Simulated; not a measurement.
## Run report: GeH$_{6}$O$_{3}$, molecular dynamics (part 1 of 4)

GeH$_{6}$O$_{3}$, computed with RKS r2SCAN-D4/def2-mTZVP.

It belongs to a series of runs on one base structure; here: dynamics from the highest image of the converged band. Figures and captions count atoms from 1; the log counts them from 0 in places.

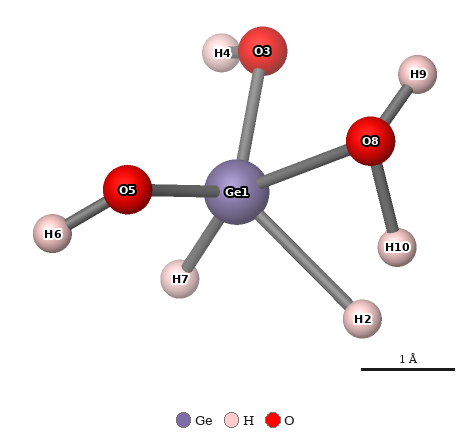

**Figure 1.** The structure as given in the input (ball-and-stick view, seen at a tilt; atoms are numbered from 1 in the order of the input). Sticks mark near contacts.

### Input file
```yaml
crystal:
  periodic: [false, false, false]
  atoms:
    - { symbol: Ge, position_ang: [0.183386, 0.180814, 0.066791] }
    - { symbol: H, position_ang: [-0.128613, -0.038188, 1.9606] }
    - { symbol: O, position_ang: [1.813592, 0.061502, -0.668148] }
    - { symbol: H, position_ang: [1.929204, -0.774024, -1.141218] }
    - { symbol: O, position_ang: [-1.022094, 1.206581, -0.727196] }
    - { symbol: H, position_ang: [-1.699594, 0.671697, -1.163849] }
    - { symbol: H, position_ang: [-0.349761, -1.274974, -0.066994] }
    - { symbol: O, position_ang: [0.852203, 1.681722, 1.111262] }
    - { symbol: H, position_ang: [1.823394, 1.692981, 1.07133] }
    - { symbol: H, position_ang: [0.394982, 0.82169, 1.915025] }
basis:
  gaussian: { orbitals: def2-mTZVP }
hamiltonian:
  xc: r2scan
  dispersion: d4
md:
  timestep: 0.5
  n_steps: 200
  ensemble: nve
  temperature: 300.0
  initial_velocities: maxwell_boltzmann
  seed: 6703
```

Launch command:
```bash
dft run input.yaml --threads 4 --pin off --max-ram 5120MiB --backend cpu --events-out ev --progress --plain --runs-dir out
```

### What the program printed
```
Engine: dft, aarch64-unknown-linux-gnu
Functional definition: r2SCAN
  parameter k0 = 0.174
  parameter k1 = 0.065
  parameter a1 = 4.9479
  exchange = r2scan_x(k0 = k0, k1 = k1, a1 = a1)
  correlation = r2scan_c
1063 factors; their error is unknown
mean field evaluation 1: about -62740.9055 eV, gradient 9.7e1 eV
mean field evaluation 2: about -62667.9812 eV, gradient 2.1e2 eV
mean field evaluation 4: about -62755.2733 eV, gradient 8.3e0 eV
mean field evaluation 8: about -62755.4213 eV, gradient 2.6e-1 eV
mean field evaluation 16: about -62755.3960 eV, gradient 2.3e-4 eV
mean field -62755.39599317 eV, -2306.2182656137 hartree, gradient 4.0e-5 eV, S^2 0.000000; 0 other end points of the search recorded, 0 dependent functions left out
the calculation of the forces begins
reference -62755.39600304 eV, -2306.2182659767 hartree; 31, 31 occupied and 95, 95 virtual orbitals, 1063 factors
md step     0: t =     0.00 fs  T =   300.0 K  F+E_penalty+E_count = -62755.43875342 eV  E_kin = 0.310224 eV  conserved = -62755.12852942 eV  (29 SCF iters)
these checks for a lower state are left out or cut short: starts, cluster_reference, orbital_swaps, neighbouring_geometries, increment
1063 factors; their error is unknown
mean field -62755.38036961 eV, -2306.2176914585 hartree, gradient 1.3e-5 eV, S^2 0.000000; 0 other end points of the search recorded, 0 dependent functions left out
the calculation of the forces begins
reference -62755.38037950 eV, -2306.2176918222 hartree; 31, 31 occupied and 95, 95 virtual orbitals, 1063 factors
md step     1: t =     0.50 fs  T =   285.4 K  F+E_penalty+E_count = -62755.42307388 eV  E_kin = 0.295139 eV  conserved = -62755.12793517 eV  (30 SCF iters)
[... from here on the SCF iterations and repeated set-up lines of each step are left out, up to the last step ...]
md step     2: t =     1.00 fs  T =   249.8 K  F+E_penalty+E_count = -62755.38510434 eV  E_kin = 0.258305 eV  conserved = -62755.12679890 eV  (30 SCF iters)
md step     3: t =     1.50 fs  T =   209.3 K  F+E_penalty+E_count = -62755.34211656 eV  E_kin = 0.216477 eV  conserved = -62755.12563933 eV  (30 SCF iters)
md step     4: t =     2.00 fs  T =   180.9 K  F+E_penalty+E_count = -62755.31196773 eV  E_kin = 0.187017 eV  conserved = -62755.12495085 eV  (30 SCF iters)
md step     5: t =     2.50 fs  T =   174.4 K  F+E_penalty+E_count = -62755.30536799 eV  E_kin = 0.180384 eV  conserved = -62755.12498416 eV  (31 SCF iters)
md step     6: t =     3.00 fs  T =   189.9 K  F+E_penalty+E_count = -62755.32194900 eV  E_kin = 0.196326 eV  conserved = -62755.12562267 eV  (31 SCF iters)
md step     7: t =     3.50 fs  T =   218.0 K  F+E_penalty+E_count = -62755.35190374 eV  E_kin = 0.225393 eV  conserved = -62755.12651087 eV  (31 SCF iters)
md step     8: t =     4.00 fs  T =   245.7 K  F+E_penalty+E_count = -62755.38138947 eV  E_kin = 0.254097 eV  conserved = -62755.12729264 eV  (31 SCF iters)
md step     9: t =     4.50 fs  T =   261.6 K  F+E_penalty+E_count = -62755.39825230 eV  E_kin = 0.270542 eV  conserved = -62755.12771006 eV  (31 SCF iters)
md step    10: t =     5.00 fs  T =   260.0 K  F+E_penalty+E_count = -62755.39641991 eV  E_kin = 0.268864 eV  conserved = -62755.12755587 eV  (31 SCF iters)
md step    11: t =     5.50 fs  T =   244.2 K  F+E_penalty+E_count = -62755.37922798 eV  E_kin = 0.252516 eV  conserved = -62755.12671160 eV  (32 SCF iters)
md step    12: t =     6.00 fs  T =   227.6 K  F+E_penalty+E_count = -62755.36078823 eV  E_kin = 0.235384 eV  conserved = -62755.12540424 eV  (31 SCF iters)
md step    13: t =     6.50 fs  T =   229.6 K  F+E_penalty+E_count = -62755.36183190 eV  E_kin = 0.237450 eV  conserved = -62755.12438199 eV  (32 SCF iters)
md step    14: t =     7.00 fs  T =   264.7 K  F+E_penalty+E_count = -62755.39821218 eV  E_kin = 0.273725 eV  conserved = -62755.12448706 eV  (31 SCF iters)
md step    15: t =     7.50 fs  T =   331.6 K  F+E_penalty+E_count = -62755.46870808 eV  E_kin = 0.342874 eV  conserved = -62755.12583378 eV  (31 SCF iters)
md step    16: t =     8.00 fs  T =   411.9 K  F+E_penalty+E_count = -62755.55356446 eV  E_kin = 0.425918 eV  conserved = -62755.12764656 eV  (30 SCF iters)
md step    17: t =     8.50 fs  T =   480.6 K  F+E_penalty+E_count = -62755.62596814 eV  E_kin = 0.497004 eV  conserved = -62755.12896386 eV  (30 SCF iters)
md step    18: t =     9.00 fs  T =   519.8 K  F+E_penalty+E_count = -62755.66674585 eV  E_kin = 0.537528 eV  conserved = -62755.12921786 eV  (31 SCF iters)
md step    19: t =     9.50 fs  T =   527.3 K  F+E_penalty+E_count = -62755.67350166 eV  E_kin = 0.545233 eV  conserved = -62755.12826893 eV  (30 SCF iters, 3 dispersion substeps)
md step    20: t =    10.00 fs  T =   518.6 K  F+E_penalty+E_count = -62755.66263980 eV  E_kin = 0.536237 eV  conserved = -62755.12640253 eV  (30 SCF iters, 3 dispersion substeps)
md step    21: t =    10.50 fs  T =   521.8 K  F+E_penalty+E_count = -62755.66408050 eV  E_kin = 0.539579 eV  conserved = -62755.12450191 eV  (31 SCF iters, 3 dispersion substeps)
md step    22: t =    11.00 fs  T =   564.2 K  F+E_penalty+E_count = -62755.70719918 eV  E_kin = 0.583399 eV  conserved = -62755.12379999 eV  (31 SCF iters, 3 dispersion substeps)
md step    23: t =    11.50 fs  T =   655.4 K  F+E_penalty+E_count = -62755.80262016 eV  E_kin = 0.677697 eV  conserved = -62755.12492300 eV  (30 SCF iters, 3 dispersion substeps)
md step    24: t =    12.00 fs  T =   779.7 K  F+E_penalty+E_count = -62755.93349859 eV  E_kin = 0.806276 eV  conserved = -62755.12722287 eV  (30 SCF iters, 3 dispersion substeps)
md step    25: t =    12.50 fs  T =   904.7 K  F+E_penalty+E_count = -62756.06498374 eV  E_kin = 0.935559 eV  conserved = -62755.12942436 eV  (31 SCF iters, 3 dispersion substeps)
md step    26: t =    13.00 fs  T =   998.5 K  F+E_penalty+E_count = -62756.16315863 eV  E_kin = 1.032506 eV  conserved = -62755.13065261 eV  (30 SCF iters, 3 dispersion substeps)
md step    27: t =    13.50 fs  T =  1042.6 K  F+E_penalty+E_count = -62756.20886558 eV  E_kin = 1.078158 eV  conserved = -62755.13070797 eV  (30 SCF iters, 3 dispersion substeps)
md step    28: t =    14.00 fs  T =  1036.7 K  F+E_penalty+E_count = -62756.20177285 eV  E_kin = 1.072074 eV  conserved = -62755.12969900 eV  (30 SCF iters, 3 dispersion substeps)
md step    29: t =    14.50 fs  T =   997.0 K  F+E_penalty+E_count = -62756.15889985 eV  E_kin = 1.031017 eV  conserved = -62755.12788319 eV  (30 SCF iters, 3 dispersion substeps)
md step    30: t =    15.00 fs  T =   951.7 K  F+E_penalty+E_count = -62756.10995843 eV  E_kin = 0.984115 eV  conserved = -62755.12584346 eV  (30 SCF iters, 3 dispersion substeps)
md step    31: t =    15.50 fs  T =   931.1 K  F+E_penalty+E_count = -62756.08739238 eV  E_kin = 0.962842 eV  conserved = -62755.12455061 eV  (30 SCF iters, 3 dispersion substeps)
md step    32: t =    16.00 fs  T =   954.3 K  F+E_penalty+E_count = -62756.11152781 eV  E_kin = 0.986813 eV  conserved = -62755.12471442 eV  (30 SCF iters, 3 dispersion substeps)
md step    33: t =    16.50 fs  T =  1019.2 K  F+E_penalty+E_count = -62756.18009343 eV  E_kin = 1.053962 eV  conserved = -62755.12613103 eV  (30 SCF iters, 3 dispersion substeps)
md step    34: t =    17.00 fs  T =  1105.5 K  F+E_penalty+E_count = -62756.27115343 eV  E_kin = 1.143214 eV  conserved = -62755.12793918 eV  (30 SCF iters, 3 dispersion substeps)
md step    35: t =    17.50 fs  T =  1186.2 K  F+E_penalty+E_count = -62756.35596973 eV  E_kin = 1.226591 eV  conserved = -62755.12937853 eV  (30 SCF iters, 3 dispersion substeps)
md step    36: t =    18.00 fs  T =  1239.0 K  F+E_penalty+E_count = -62756.41121953 eV  E_kin = 1.281192 eV  conserved = -62755.13002730 eV  (30 SCF iters, 3 dispersion substeps)
md step    37: t =    18.50 fs  T =  1254.0 K  F+E_penalty+E_count = -62756.42635766 eV  E_kin = 1.296749 eV  conserved = -62755.12960902 eV  (30 SCF iters, 3 dispersion substeps)
md step    38: t =    19.00 fs  T =  1237.7 K  F+E_penalty+E_count = -62756.40792167 eV  E_kin = 1.279857 eV  conserved = -62755.12806505 eV  (30 SCF iters, 3 dispersion substeps)
md step    39: t =    19.50 fs  T =  1212.1 K  F+E_penalty+E_count = -62756.37947027 eV  E_kin = 1.253451 eV  conserved = -62755.12601905 eV  (30 SCF iters, 3 dispersion substeps)
md step    40: t =    20.00 fs  T =  1205.4 K  F+E_penalty+E_count = -62756.37127720 eV  E_kin = 1.246447 eV  conserved = -62755.12483006 eV  (30 SCF iters, 3 dispersion substeps)
md step    41: t =    20.50 fs  T =  1232.8 K  F+E_penalty+E_count = -62756.40032911 eV  E_kin = 1.274810 eV  conserved = -62755.12551950 eV  (31 SCF iters, 3 dispersion substeps)
md step    42: t =    21.00 fs  T =  1284.6 K  F+E_penalty+E_count = -62756.45596753 eV  E_kin = 1.328330 eV  conserved = -62755.12763751 eV  (30 SCF iters, 3 dispersion substeps)
md step    43: t =    21.50 fs  T =  1331.3 K  F+E_penalty+E_count = -62756.50636026 eV  E_kin = 1.376635 eV  conserved = -62755.12972514 eV  (30 SCF iters, 3 dispersion substeps)
md step    44: t =    22.00 fs  T =  1343.2 K  F+E_penalty+E_count = -62756.51964635 eV  E_kin = 1.388982 eV  conserved = -62755.13066450 eV  (30 SCF iters, 3 dispersion substeps)
md step    45: t =    22.50 fs  T =  1306.5 K  F+E_penalty+E_count = -62756.48118638 eV  E_kin = 1.351011 eV  conserved = -62755.13017582 eV  (31 SCF iters, 3 dispersion substeps)
md step    46: t =    23.00 fs  T =  1228.4 K  F+E_penalty+E_count = -62756.39877690 eV  E_kin = 1.270280 eV  conserved = -62755.12849736 eV  (31 SCF iters, 3 dispersion substeps)
md step    47: t =    23.50 fs  T =  1134.3 K  F+E_penalty+E_count = -62756.29913475 eV  E_kin = 1.172929 eV  conserved = -62755.12620545 eV  (31 SCF iters, 3 dispersion substeps)
md step    48: t =    24.00 fs  T =  1058.0 K  F+E_penalty+E_count = -62756.21829797 eV  E_kin = 1.094025 eV  conserved = -62755.12427322 eV  (31 SCF iters, 3 dispersion substeps)
md step    49: t =    24.50 fs  T =  1027.5 K  F+E_penalty+E_count = -62756.18625343 eV  E_kin = 1.062553 eV  conserved = -62755.12370080 eV  (31 SCF iters, 3 dispersion substeps)
md step    50: t =    25.00 fs  T =  1051.4 K  F+E_penalty+E_count = -62756.21195188 eV  E_kin = 1.087245 eV  conserved = -62755.12470727 eV  (31 SCF iters, 3 dispersion substeps)
md step    51: t =    25.50 fs  T =  1115.4 K  F+E_penalty+E_count = -62756.28000569 eV  E_kin = 1.153451 eV  conserved = -62755.12655452 eV  (31 SCF iters, 3 dispersion substeps)
md step    52: t =    26.00 fs  T =  1192.5 K  F+E_penalty+E_count = -62756.36141739 eV  E_kin = 1.233107 eV  conserved = -62755.12831010 eV  (32 SCF iters, 3 dispersion substeps)
md step    53: t =    26.50 fs  T =  1255.6 K  F+E_penalty+E_count = -62756.42788737 eV  E_kin = 1.298427 eV  conserved = -62755.12946059 eV  (32 SCF iters, 3 dispersion substeps)
md step    54: t =    27.00 fs  T =  1287.0 K  F+E_penalty+E_count = -62756.46068481 eV  E_kin = 1.330899 eV  conserved = -62755.12978540 eV  (32 SCF iters, 3 dispersion substeps)
md step    55: t =    27.50 fs  T =  1282.2 K  F+E_penalty+E_count = -62756.45491680 eV  E_kin = 1.325849 eV  conserved = -62755.12906782 eV  (32 SCF iters, 3 dispersion substeps)
md step    56: t =    28.00 fs  T =  1252.6 K  F+E_penalty+E_count = -62756.42261611 eV  E_kin = 1.295319 eV  conserved = -62755.12729724 eV  (31 SCF iters, 3 dispersion substeps)
md step    57: t =    28.50 fs  T =  1224.7 K  F+E_penalty+E_count = -62756.39165557 eV  E_kin = 1.266410 eV  conserved = -62755.12524572 eV  (30 SCF iters, 3 dispersion substeps)
md step    58: t =    29.00 fs  T =  1226.9 K  F+E_penalty+E_count = -62756.39315607 eV  E_kin = 1.268750 eV  conserved = -62755.12440630 eV  (31 SCF iters, 3 dispersion substeps)
md step    59: t =    29.50 fs  T =  1270.6 K  F+E_penalty+E_count = -62756.43960122 eV  E_kin = 1.313921 eV  conserved = -62755.12567975 eV  (30 SCF iters, 3 dispersion substeps)
md step    60: t =    30.00 fs  T =  1338.3 K  F+E_penalty+E_count = -62756.51220440 eV  E_kin = 1.383917 eV  conserved = -62755.12828738 eV  (31 SCF iters, 3 dispersion substeps)
md step    61: t =    30.50 fs  T =  1394.1 K  F+E_penalty+E_count = -62756.57214817 eV  E_kin = 1.441626 eV  conserved = -62755.13052267 eV  (31 SCF iters, 3 dispersion substeps)
md step    62: t =    31.00 fs  T =  1406.5 K  F+E_penalty+E_count = -62756.58565145 eV  E_kin = 1.454460 eV  conserved = -62755.13119189 eV  (31 SCF iters, 3 dispersion substeps)
md step    63: t =    31.50 fs  T =  1366.0 K  F+E_penalty+E_count = -62756.54260602 eV  E_kin = 1.412543 eV  conserved = -62755.13006280 eV  (31 SCF iters, 3 dispersion substeps)
md step    64: t =    32.00 fs  T =  1289.3 K  F+E_penalty+E_count = -62756.46086348 eV  E_kin = 1.333239 eV  conserved = -62755.12762488 eV  (31 SCF iters, 3 dispersion substeps)
md step    65: t =    32.50 fs  T =  1212.3 K  F+E_penalty+E_count = -62756.37854805 eV  E_kin = 1.253608 eV  conserved = -62755.12493989 eV  (31 SCF iters, 3 dispersion substeps)
md step    66: t =    33.00 fs  T =  1173.8 K  F+E_penalty+E_count = -62756.33720794 eV  E_kin = 1.213855 eV  conserved = -62755.12335317 eV  (30 SCF iters, 3 dispersion substeps)
md step    67: t =    33.50 fs  T =  1196.9 K  F+E_penalty+E_count = -62756.36131842 eV  E_kin = 1.237662 eV  conserved = -62755.12365677 eV  (30 SCF iters, 3 dispersion substeps)
md step    68: t =    34.00 fs  T =  1277.4 K  F+E_penalty+E_count = -62756.44643082 eV  E_kin = 1.320962 eV  conserved = -62755.12546919 eV  (32 SCF iters, 3 dispersion substeps)
md step    69: t =    34.50 fs  T =  1389.4 K  F+E_penalty+E_count = -62756.56446927 eV  E_kin = 1.436744 eV  conserved = -62755.12772521 eV  (31 SCF iters, 3 dispersion substeps)
md step    70: t =    35.00 fs  T =  1498.8 K  F+E_penalty+E_count = -62756.67950390 eV  E_kin = 1.549914 eV  conserved = -62755.12958979 eV  (31 SCF iters, 3 dispersion substeps)
md step    71: t =    35.50 fs  T =  1576.7 K  F+E_penalty+E_count = -62756.76114902 eV  E_kin = 1.630455 eV  conserved = -62755.13069409 eV  (30 SCF iters, 3 dispersion substeps)
md step    72: t =    36.00 fs  T =  1605.9 K  F+E_penalty+E_count = -62756.79142418 eV  E_kin = 1.660619 eV  conserved = -62755.13080532 eV  (30 SCF iters, 3 dispersion substeps)
md step    73: t =    36.50 fs  T =  1585.3 K  F+E_penalty+E_count = -62756.76896547 eV  E_kin = 1.639303 eV  conserved = -62755.12966206 eV  (30 SCF iters, 3 dispersion substeps)
md step    74: t =    37.00 fs  T =  1532.8 K  F+E_penalty+E_count = -62756.71242623 eV  E_kin = 1.585041 eV  conserved = -62755.12738500 eV  (30 SCF iters, 3 dispersion substeps)
md step    75: t =    37.50 fs  T =  1481.7 K  F+E_penalty+E_count = -62756.65724353 eV  E_kin = 1.532201 eV  conserved = -62755.12504227 eV  (30 SCF iters, 3 dispersion substeps)
md step    76: t =    38.00 fs  T =  1464.6 K  F+E_penalty+E_count = -62756.63875254 eV  E_kin = 1.514499 eV  conserved = -62755.12425346 eV  (30 SCF iters, 3 dispersion substeps)
md step    77: t =    38.50 fs  T =  1492.1 K  F+E_penalty+E_count = -62756.66857632 eV  E_kin = 1.542939 eV  conserved = -62755.12563712 eV  (31 SCF iters, 3 dispersion substeps)
md step    78: t =    39.00 fs  T =  1545.2 K  F+E_penalty+E_count = -62756.72592735 eV  E_kin = 1.597856 eV  conserved = -62755.12807094 eV  (31 SCF iters, 3 dispersion substeps)
md step    79: t =    39.50 fs  T =  1589.7 K  F+E_penalty+E_count = -62756.77377663 eV  E_kin = 1.643912 eV  conserved = -62755.12986423 eV  (30 SCF iters, 3 dispersion substeps)
md step    80: t =    40.00 fs  T =  1599.5 K  F+E_penalty+E_count = -62756.78404880 eV  E_kin = 1.653964 eV  conserved = -62755.13008456 eV  (31 SCF iters, 3 dispersion substeps)
md step    81: t =    40.50 fs  T =  1570.3 K  F+E_penalty+E_count = -62756.75258339 eV  E_kin = 1.623833 eV  conserved = -62755.12875088 eV  (31 SCF iters, 3 dispersion substeps)
md step    82: t =    41.00 fs  T =  1521.1 K  F+E_penalty+E_count = -62756.69945611 eV  E_kin = 1.572910 eV  conserved = -62755.12654612 eV  (31 SCF iters, 3 dispersion substeps)
md step    83: t =    41.50 fs  T =  1483.2 K  F+E_penalty+E_count = -62756.65829822 eV  E_kin = 1.533707 eV  conserved = -62755.12459121 eV  (30 SCF iters, 3 dispersion substeps)
md step    84: t =    42.00 fs  T =  1484.4 K  F+E_penalty+E_count = -62756.65889786 eV  E_kin = 1.534952 eV  conserved = -62755.12394542 eV  (30 SCF iters, 3 dispersion substeps)
md step    85: t =    42.50 fs  T =  1534.1 K  F+E_penalty+E_count = -62756.71127035 eV  E_kin = 1.586422 eV  conserved = -62755.12484826 eV  (30 SCF iters, 3 dispersion substeps)
md step    86: t =    43.00 fs  T =  1620.0 K  F+E_penalty+E_count = -62756.80187980 eV  E_kin = 1.675260 eV  conserved = -62755.12662012 eV  (30 SCF iters, 3 dispersion substeps)
md step    87: t =    43.50 fs  T =  1716.4 K  F+E_penalty+E_count = -62756.90329563 eV  E_kin = 1.774876 eV  conserved = -62755.12841931 eV  (31 SCF iters, 3 dispersion substeps)
md step    88: t =    44.00 fs  T =  1796.0 K  F+E_penalty+E_count = -62756.98697974 eV  E_kin = 1.857171 eV  conserved = -62755.12980871 eV  (31 SCF iters, 3 dispersion substeps)
md step    89: t =    44.50 fs  T =  1837.7 K  F+E_penalty+E_count = -62757.03091782 eV  E_kin = 1.900318 eV  conserved = -62755.13060031 eV  (31 SCF iters, 3 dispersion substeps)
md step    90: t =    45.00 fs  T =  1830.6 K  F+E_penalty+E_count = -62757.02349220 eV  E_kin = 1.892990 eV  conserved = -62755.13050239 eV  (31 SCF iters, 3 dispersion substeps)
md step    91: t =    45.50 fs  T =  1778.2 K  F+E_penalty+E_count = -62756.96803514 eV  E_kin = 1.838835 eV  conserved = -62755.12919979 eV  (31 SCF iters, 3 dispersion substeps)
md step    92: t =    46.00 fs  T =  1701.6 K  F+E_penalty+E_count = -62756.88657683 eV  E_kin = 1.759615 eV  conserved = -62755.12696173 eV  (31 SCF iters, 3 dispersion substeps)
md step    93: t =    46.50 fs  T =  1633.7 K  F+E_penalty+E_count = -62756.81441838 eV  E_kin = 1.689394 eV  conserved = -62755.12502423 eV  (30 SCF iters, 3 dispersion substeps)
md step    94: t =    47.00 fs  T =  1602.0 K  F+E_penalty+E_count = -62756.78132308 eV  E_kin = 1.656576 eV  conserved = -62755.12474728 eV  (30 SCF iters, 3 dispersion substeps)
md step    95: t =    47.50 fs  T =  1610.8 K  F+E_penalty+E_count = -62756.79189555 eV  E_kin = 1.665678 eV  conserved = -62755.12621749 eV  (30 SCF iters, 3 dispersion substeps)
md step    96: t =    48.00 fs  T =  1640.1 K  F+E_penalty+E_count = -62756.82424956 eV  E_kin = 1.696015 eV  conserved = -62755.12823436 eV  (31 SCF iters, 3 dispersion substeps)
md step    97: t =    48.50 fs  T =  1661.2 K  F+E_penalty+E_count = -62756.84738917 eV  E_kin = 1.717841 eV  conserved = -62755.12954849 eV  (31 SCF iters, 3 dispersion substeps)
md step    98: t =    49.00 fs  T =  1654.4 K  F+E_penalty+E_count = -62756.84034345 eV  E_kin = 1.710732 eV  conserved = -62755.12961102 eV  (31 SCF iters, 3 dispersion substeps)
md step    99: t =    49.50 fs  T =  1617.7 K  F+E_penalty+E_count = -62756.80139070 eV  E_kin = 1.672879 eV  conserved = -62755.12851192 eV  (29 SCF iters, 3 dispersion substeps)
md step   100: t =    50.00 fs  T =  1566.6 K  F+E_penalty+E_count = -62756.74687730 eV  E_kin = 1.620013 eV  conserved = -62755.12686442 eV  (31 SCF iters, 3 dispersion substeps)
md step   101: t =    50.50 fs  T =  1523.9 K  F+E_penalty+E_count = -62756.70146799 eV  E_kin = 1.575811 eV  conserved = -62755.12565692 eV  (30 SCF iters, 3 dispersion substeps)
```

Cost: the r2SCAN-D4/def2-mTZVP dynamics run behind this (10 atoms in its input) took 7.1 min on 4 threads of Arm Neoverse V2, with a peak memory of 0.19 GiB. The host was shared with other jobs. The program was a development build.
